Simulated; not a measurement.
# How the atoms sit in SnO

SnO, cubic, space group Pm3̄m (No. 221), with a = 3.081 Å. The picture shows the structure after relaxing cell and atoms with PBEsol.

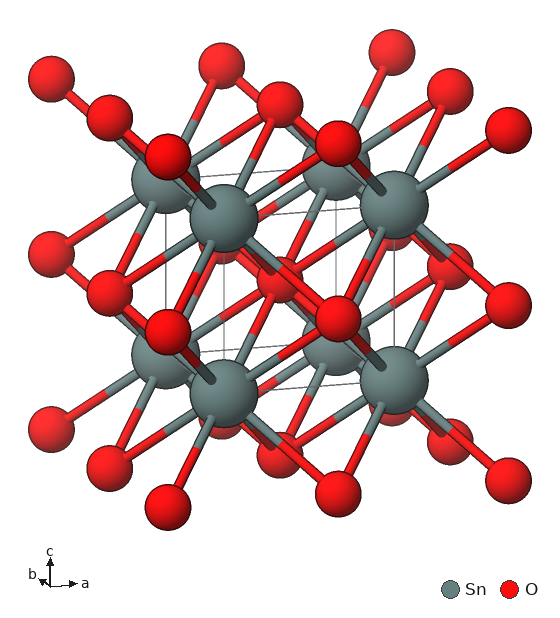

The frame is the conventional cell. Atoms beyond the cell are drawn where they complete the neighbours of those inside.

Each Sn has eight O neighbours, 2.67 Å away, at the corners of a regular cube. The SnO₈ cubes share faces, edges and corners with one another. Each O is bound to eight Sn. Taken together, the bonds run through the whole crystal in three dimensions.

With 1 formula unit in a cell of 29.2 Å³ the density is 7.65 g/cm³. The structure was constructed for the calculation and doesn't come from an experiment.

Cost of the run (cell relaxation, PBEsol, SnO, 2 atoms, k-mesh 10×10×10, cutoff 420 eV): 1.9 s of wall time on 4 threads of Arm Neoverse V2, shared host.
